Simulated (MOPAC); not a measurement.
## Frequency calculation, with input and output: C$_{2}$H$_{3}$OSi (part 1 of 2)

System: C$_{2}$H$_{3}$OSi, multiplicity 2.
Method: PM6-D3, unrestricted, dispersion D3 (MOPAC 23.2.5).

The geometry was optimised with PM6-D3.

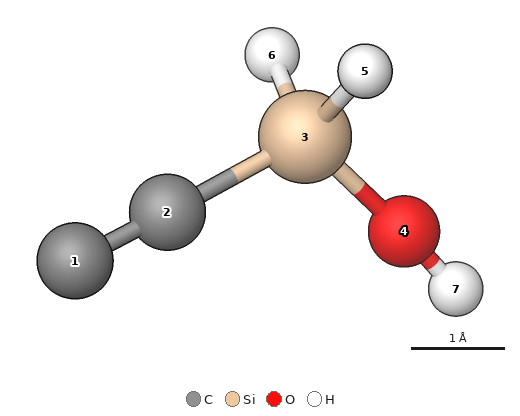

Figure 1. The structure as given in the input (ball-and-stick view, seen at a tilt; atoms are numbered from 1 in the order of the input). Bond lengths as drawn: C–C 1.20 Å, C–Si 1.80 Å, H–O 0.89 Å, H–Si 1.45 Å and O–Si 1.58 Å.

Input file (calc.mop):
```
PM6-D3 FORCE UHF THERMO(298,398,100) THREADS=1 AUX(PRECISION=6)

[C]#C[SiH2]O
C      0.804296 +1    -2.372130 +1     0.866494 +1
C      0.505797 +1    -1.246772 +1     0.575564 +1
Si     0.076879 +1     0.452834 +1     0.159682 +1
O     -1.009258 +1     0.550008 +1    -0.990209 +1
H      1.258175 +1     1.141744 +1    -0.328941 +1
H     -0.495889 +1     1.103643 +1     1.324675 +1
H     -1.619078 +1     0.538538 +1    -1.637372 +1
```

Hardware: 1 thread of AMD EPYC (Zen 3), 192 GiB of memory available, shared host.

Command:
```bash
mopac calc.mop
```

Output:
```
MOPAC v23.2.5
PM6-D3 CALCULATION RESULTS

 *  PM6-D3     - CORRECT DISPERSION USING D3 METHOD
 *  UHF        - UNRESTRICTED HARTREE-FOCK CALCULATION
 *  FORCE      - FORCE CALCULATION SPECIFIED
 *  THREADS=1  - MULTI-THREADING NOT USED
 *  AUX        - OUTPUT AUXILIARY INFORMATION
 *  THERMO     - THERMODYNAMIC QUANTITIES TO BE CALCULATED
PM6-D3 FORCE UHF THERMO(298,398,100) THREADS=1 AUX(PRECISION=6)

 [C]#C[SiH2]O
   ATOM   CHEMICAL          X               Y               Z
  NUMBER   SYMBOL      (ANGSTROMS)     (ANGSTROMS)     (ANGSTROMS)

     1       C          0.80429600  *  -2.37213000  *   0.86649400  *
     2       C          0.50579700  *  -1.24677200  *   0.57556400  *
     3      Si          0.07687900  *   0.45283400  *   0.15968200  *
     4       O         -1.00925800  *   0.55000800  *  -0.99020900  *
     5       H          1.25817500  *   1.14174400  *  -0.32894100  *
     6       H         -0.49588900  *   1.10364300  *   1.32467500  *
     7       H         -1.61907800  *   0.53853800  *  -1.63737200  *

          CARTESIAN COORDINATES

    NO.       ATOM           X           Y           Z

     1         C          0.8043     -2.3721      0.8665
     2         C          0.5058     -1.2468      0.5756
     3        Si          0.0769      0.4528      0.1597
     4         O         -1.0093      0.5500     -0.9902
     5         H          1.2582      1.1417     -0.3289
     6         H         -0.4959      1.1036      1.3247
     7         H         -1.6191      0.5385     -1.6374

           Empirical Formula: C2 H3 O Si  =     7 atoms

      MOLECULAR POINT GROUP   :   Cs

          UHF CALCULATION, NO. OF ALPHA ELECTRONS =   11
                           NO. OF BETA  ELECTRONS =   10

          HEAT OF FORMATION =      39.227963 KCALS/MOLE

          CARTESIAN COORDINATE DERIVATIVES

   NUMBER  ATOM         X            Y            Z

     1       C     -0.007086     0.002482    -0.001837
     2       C      0.006227    -0.006415     0.002064
     3      Si     -0.001018     0.002974     0.001509
     4       O      0.000699     0.002296    -0.000568
     5       H      0.001432    -0.000963    -0.001223
     6       H      0.000526     0.000243    -0.000461
     7       H     -0.000780    -0.000617     0.000516

 DIPOLE           X         Y         Z       TOTAL
 POINT-CHG.     1.673    -0.158    -0.001     1.680
 HYBRID        -1.162    -1.183    -0.007     1.658
 SUM            0.511    -1.341    -0.008     1.435

          GRADIENT NORM =   0.01298

          TIME FOR SCF CALCULATION =    0.02

          TIME FOR DERIVATIVES     =    0.00

          MOLECULAR WEIGHT =   71.13

          ROTATIONAL CONSTANTS IN CM(-1)

          A =    0.67426700   B =    0.12230851   C =    0.10739285

           PRINCIPAL MOMENTS OF INERTIA IN UNITS OF 10**(-40)*GRAM-CM**2

          A =       41.5158   B =      228.8700   C =      260.6575

          ORIENTATION OF MOLECULE IN FORCE CALCULATION

    NO.       ATOM         X         Y         Z

     1          C      -2.3610    0.3199    0.0021
     2          C      -1.1609    0.3199    0.0021
     3         Si       0.6404    0.3500    0.0021
     4          O       1.2804   -1.0997   -0.0069
     5          H       1.1110    1.0015    1.2116
     6          H       1.1107    1.0165   -1.1993
     7          H       1.5782   -1.9376   -0.0121

    FIRST DERIVATIVES WILL BE USED IN THE CALCULATION OF SECOND DERIVATIVES

          ESTIMATED TIME TO COMPLETE CALCULATION =        0.98 SECONDS

    FOR POINT-GROUP Cs   THERE ARE   2 UNIQUE SYMMETRY FUNCTIONS.

 STEP:   1 TIME =     0.02 SECS, INTEGRAL =      0.02 TIME LEFT: 172799.96
 STEP:   2 TIME =     0.01 SECS, INTEGRAL =      0.03 TIME LEFT: 172799.95
 STEP:   3 TIME =     0.01 SECS, INTEGRAL =      0.04 TIME LEFT: 172799.93
 STEP:   4 TIME =     0.02 SECS, INTEGRAL =      0.06 TIME LEFT: 172799.92
 STEP:   5 TIME =     0.02 SECS, INTEGRAL =      0.07 TIME LEFT: 172799.90
 STEP:   6 TIME =     0.03 SECS, INTEGRAL =      0.10 TIME LEFT: 172799.88
 STEP:   7 TIME =     0.02 SECS, INTEGRAL =      0.12 TIME LEFT: 172799.86
 STEP:   8 TIME =     0.03 SECS, INTEGRAL =      0.15 TIME LEFT: 172799.83
 STEP:   9 TIME =     0.03 SECS, INTEGRAL =      0.18 TIME LEFT: 172799.80
 STEP:  10 TIME =     0.02 SECS, INTEGRAL =      0.19 TIME LEFT: 172799.79
 STEP:  11 TIME =     0.01 SECS, INTEGRAL =      0.20 TIME LEFT: 172799.78
 STEP:  12 TIME =     0.01 SECS, INTEGRAL =      0.21 TIME LEFT: 172799.77
 STEP:  13 TIME =     0.01 SECS, INTEGRAL =      0.22 TIME LEFT: 172799.75
 STEP:  14 TIME =     0.01 SECS, INTEGRAL =      0.23 TIME LEFT: 172799.74
 STEP:  15 TIME =     0.01 SECS, INTEGRAL =      0.24 TIME LEFT: 172799.73
 STEP:  16                       INTEGRAL =      0.24 TIME LEFT: 172799.73
 STEP:  17                       INTEGRAL =      0.24 TIME LEFT: 172799.73
 STEP:  18                       INTEGRAL =      0.24 TIME LEFT: 172799.73
 STEP:  19 TIME =     0.01 SECS, INTEGRAL =      0.25 TIME LEFT: 172799.73
 STEP:  20 TIME =     0.01 SECS, INTEGRAL =      0.26 TIME LEFT: 172799.72
 STEP:  21 TIME =     0.01 SECS, INTEGRAL =      0.27 TIME LEFT: 172799.71

(To convert to Hartree/Bohr^2, multiply by (10^(-21) x N x a0^2)/(4.184 x 627.51) =  0.0642)

           FORCE MATRIX IN MILLIDYNES/ANGSTROM

                  C  1       C  2      Si  3       O  4       H  5       H  6
 ------------------------------------------------------------------------------
     C    1  18.692465
     C    2  17.996731  21.521348
    Si    3   0.706079   3.404777   9.917709
     O    4   0.027862   0.219817   3.441551   5.972984
     H    5   0.019454   0.197947   2.696020   0.173248   2.721995
     H    6   0.019363   0.196490   2.696361   0.173046   0.192862   2.721995
     H    7   0.007520   0.034292   0.775952   2.573797   0.021021   0.020964

                  H  7
 ------------------
     H    7   3.298697

          HEAT OF FORMATION =      39.227963 KCALS/MOLE

          ZERO POINT ENERGY      22.249 KCAL/MOL

           NORMAL COORDINATE ANALYSIS (Total motion = 1 Angstrom)

   Root No.       1         2         3         4         5         6         7         8

                 1 A'      1 A"      2 A'      2 A"      3 A'      3 A"      4 A"      4 A'

                 147.6     230.7     327.3     569.4     617.6     623.4     679.0     695.1

           1   -0.0470   -0.0000   -0.0440   -0.0000    0.0548    0.0000   -0.0000    0.1172
           2    0.1757    0.0010   -0.0970    0.0001    0.0008   -0.0000    0.0000   -0.0041
           3    0.0011   -0.1589   -0.0006   -0.0089    0.0000    0.0061   -0.0046   -0.0000
           4   -0.0465    0.0000   -0.0420    0.0000    0.0495   -0.0000    0.0000    0.1025
           5   -0.0821   -0.0014    0.2778   -0.0003   -0.0033    0.0002   -0.0002    0.0178
           6   -0.0005    0.2228    0.0017    0.0505   -0.0000   -0.0304    0.0348    0.0001
           7   -0.0472   -0.0000   -0.0279   -0.0000   -0.0165    0.0000    0.0000   -0.0727
           8   -0.0585    0.0000   -0.0611    0.0002   -0.0168   -0.0002    0.0000   -0.0428
           9   -0.0004   -0.0047   -0.0004   -0.0372   -0.0001    0.0377   -0.0005   -0.0003
          10    0.1493   -0.0000    0.0979   -0.0000   -0.0896   -0.0000   -0.0000   -0.0007
          11    0.0302    0.0001   -0.0170    0.0000    0.0147    0.0004    0.0001    0.0757
          12    0.0002   -0.0199   -0.0001   -0.0036    0.0001   -0.0691   -0.0156    0.0005
          13   -0.1058    0.2270    0.0095   -0.1541   -0.0190    0.0489   -0.3457   -0.1422
          14   -0.0185    0.1057   -0.1058   -0.2026   -0.0117    0.1649    0.2415   -0.0615
          15    0.0013   -0.1519    0.0103    0.1368   -0.0044   -0.0723    0.0035    0.0355
          16   -0.1058   -0.2271    0.0095    0.1541   -0.0190   -0.0489    0.3457   -0.1422
          17   -0.0185   -0.1038   -0.1057    0.2009   -0.0118   -0.1640   -0.2415   -0.0610
          18   -0.0015   -0.1532   -0.0116    0.1392    0.0042   -0.0743    0.0005   -0.0363
          19    0.2717   -0.0000    0.2304    0.0000    0.6766    0.0000   -0.0000   -0.2968
          20    0.0728    0.0000    0.0308   -0.0020    0.2891   -0.0030    0.0006   -0.0486
          21    0.0004   -0.0077    0.0002    0.3219    0.0018    0.4836   -0.1011   -0.0003

   Root No.       9        10        11        12        13        14        15

                 5 A'      6 A'      7 A'      5 A"      8 A'      9 A'     10 A'

                 756.1     909.2     958.1    2160.5    2165.4    2323.1    2400.9

           1   -0.0340    0.0262   -0.0176    0.0000   -0.0014   -0.4156    0.0064
           2    0.0005    0.0006   -0.0027    0.0000   -0.0001    0.0001   -0.0000
           3    0.0000    0.0000   -0.0000   -0.0001    0.0000    0.0000   -0.0000
           4   -0.0289    0.0205   -0.0130    0.0000    0.0014    0.4510   -0.0077
           5   -0.0137   -0.0065    0.0147    0.0000    0.0001   -0.0005    0.0003
           6   -0.0001   -0.0000    0.0001   -0.0003    0.0000   -0.0000    0.0000
           7    0.0264   -0.0572    0.0333   -0.0000   -0.0108   -0.0140    0.0027
           8   -0.0389    0.0115   -0.0570    0.0002   -0.0175    0.0010   -0.0056
           9   -0.0002    0.0001   -0.0004   -0.0283   -0.0001    0.0000   -0.0000
          10   -0.0281    0.0217   -0.0237   -0.0000   -0.0010    0.0010    0.0168
          11    0.1026   -0.0284    0.0477    0.0000    0.0017   -0.0045   -0.0452
          12    0.0006   -0.0002    0.0003   -0.0003    0.0000   -0.0000   -0.0003
          13    0.2636    0.3425   -0.0658    0.1589    0.1591   -0.0095   -0.0012
          14   -0.2240    0.1114    0.3382    0.2204    0.2273   -0.0111   -0.0006
          15    0.0043   -0.2128   -0.1908    0.4012    0.3995   -0.0124   -0.0016
          16    0.2636    0.3425   -0.0657   -0.1588    0.1591   -0.0095   -0.0012
          17   -0.2239    0.1088    0.3358   -0.2254    0.2322   -0.0112   -0.0006
          18   -0.0072    0.2141    0.1950    0.3985   -0.3967    0.0123    0.0015
          19   -0.0649    0.0095   -0.0541   -0.0000   -0.0007   -0.0286   -0.3222
          20    0.0604   -0.0193    0.0132    0.0000    0.0017    0.0708    0.8696
          21    0.0004   -0.0001    0.0001   -0.0019    0.0000    0.0004    0.0054

           MASS-WEIGHTED COORDINATE ANALYSIS (NORMAL COORDINATES)

   Root No.       1         2         3         4         5         6         7         8

                 1 A'      1 A"      2 A'      2 A"      3 A'      3 A"      4 A"      4 A'

                 147.6     230.7     327.3     569.4     617.6     623.4     679.0     695.1

           1   -0.1526   -0.0000   -0.1269   -0.0000    0.2178    0.0000   -0.0000    0.4759
           2    0.5709    0.0033   -0.2796    0.0003    0.0032   -0.0002    0.0002   -0.0165
           3    0.0036   -0.5300   -0.0017   -0.0524    0.0000    0.0319   -0.0257   -0.0001
           4   -0.1512    0.0001   -0.1209    0.0000    0.1967   -0.0000    0.0000    0.4160
           5   -0.2668   -0.0046    0.8004   -0.0019   -0.0130    0.0010   -0.0012    0.0722
           6   -0.0017    0.7432    0.0050    0.2985   -0.0001   -0.1600    0.1938    0.0004
           7   -0.2347   -0.0000   -0.1231   -0.0000   -0.1002    0.0000    0.0000   -0.4512
           8   -0.2907    0.0001   -0.2694    0.0021   -0.1023   -0.0019    0.0000   -0.2659
           9   -0.0018   -0.0242   -0.0016   -0.3364   -0.0006    0.3033   -0.0046   -0.0016
          10    0.5600   -0.0000    0.3255   -0.0000   -0.4110   -0.0000   -0.0000   -0.0034
          11    0.1133    0.0005   -0.0565    0.0002    0.0673    0.0026    0.0006    0.3546
          12    0.0007   -0.0768   -0.0004   -0.0247    0.0004   -0.4198   -0.1003    0.0022
          13   -0.0996    0.2194    0.0079   -0.2641   -0.0219    0.0746   -0.5575   -0.1672
          14   -0.0174    0.1021   -0.0883   -0.3471   -0.0135    0.2513    0.3895   -0.0723
          15    0.0012   -0.1468    0.0086    0.2343   -0.0050   -0.1102    0.0057    0.0418
          16   -0.0996   -0.2194    0.0079    0.2641   -0.0219   -0.0746    0.5575   -0.1672
          17   -0.0174   -0.1003   -0.0882    0.3442   -0.0135   -0.2499   -0.3895   -0.0718
          18   -0.0015   -0.1480   -0.0097    0.2385    0.0049   -0.1133    0.0008   -0.0426
          19    0.2558   -0.0000    0.1923    0.0000    0.7794    0.0000   -0.0000   -0.3490
          20    0.0685    0.0000    0.0257   -0.0034    0.3330   -0.0046    0.0010   -0.0571
          21    0.0004   -0.0075    0.0001    0.5515    0.0020    0.7372   -0.1631   -0.0003

   Root No.       9        10        11        12        13        14        15

                 5 A'      6 A'      7 A'      5 A"      8 A'      9 A'     10 A'

                 756.1     909.2     958.1    2160.5    2165.4    2323.1    2400.9
```

Run time: the MOPAC run behind this (7 atoms in its input) took 0.36 s on one thread of AMD EPYC 7R13 (Zen 3). The machine was shared with other jobs.
